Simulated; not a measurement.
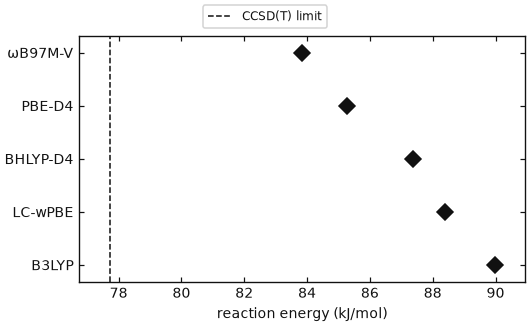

Electronic reaction energy of GeSbH₅ ([GeH3][SbH2]) + C₂H₇N (CNC) → C₂H₈NSb (C[N](C)[SbH2]) + GeH₄ ([GeH4]) (SMILES in brackets) at several levels (functionals in def2-TZVPP unless a basis is named), isolated molecules at PBE0-D4 triple-zeta geometries, minima by their frequencies, no zero-point or thermal terms. The line is frozen-core CCSD(T) at the basis limit (MP2 extrapolated from triple and quadruple zeta, plus CCSD(T) less MP2 in a smaller set). No dispersion term is added to LC-wPBE and B3LYP. Core potentials past Kr.

Q: Which level comes closest to the line (CCSD(T) limit), and which misses most?

A: Closest ωB97M-V (83.8 kJ/mol), against 77.7 kJ/mol; farthest B3LYP (90.0 kJ/mol).

Q: Give the values.

A:
```csv
level,kJ/mol,less CCSD(T) limit
ωB97M-V,83.8,6.1
PBE-D4,85.3,7.5
BHLYP-D4,87.4,9.7
LC-wPBE,88.4,10.7
B3LYP,90.0,12.3
CCSD(T) limit,77.7,0.0
```

Known limits of this run: no scalar relativity up to krypton; outer-core shells are correlated without core-valence functions, which makes the correlated values less sure; spin-orbit coupling is left out, and with Sb it can shift these values.
